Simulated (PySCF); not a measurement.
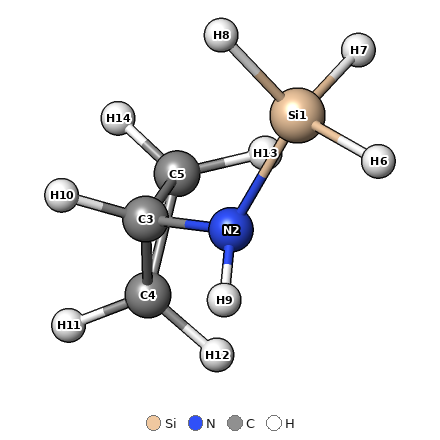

C₃H₉NSi, SMILES [SiH3]NC1CC1. Vertical core-electron binding energies by ΔSCF (SCAN, pcX-1 on the ionised atom, pcseg-1 elsewhere, spin-free X2C; PySCF 2.14.0, at a PBE0-D3(BJ)/def2-SVP geometry (no frequency check)), gas phase, against the vacuum level. One atom of each kind was ionised; within a panel, areas follow the number of like atoms and 2j + 1 (2p levels are split by first-order spin-orbit coupling, an approximation), each panel is scaled alone, Gaussians of 0.6 eV full width. Only the regions named are shown.

Predict the C 1s and Si 2p photoelectron lines.

```
   level   atoms  binding energy (eV)
    C 1s      C3                291.5
    C 1s  C4, C5                290.5
Si 2p1/2     Si1                107.7
Si 2p3/2     Si1                107.0
```

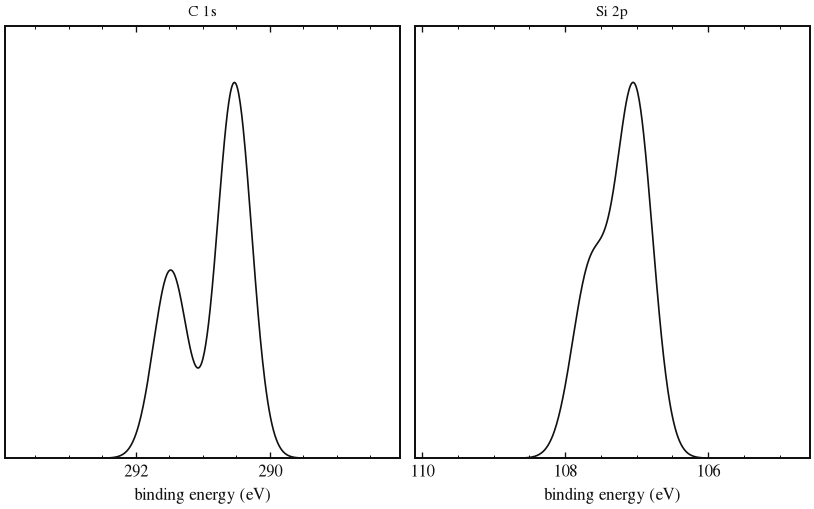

Note: one conformer of a flexible molecule.

Time and hardware: the PySCF run behind this (14 atoms in its input) took 24 s (wall time) on one thread of Arm Neoverse V2, with a peak memory of 0.51 GiB. The host was shared, so the time is rough.
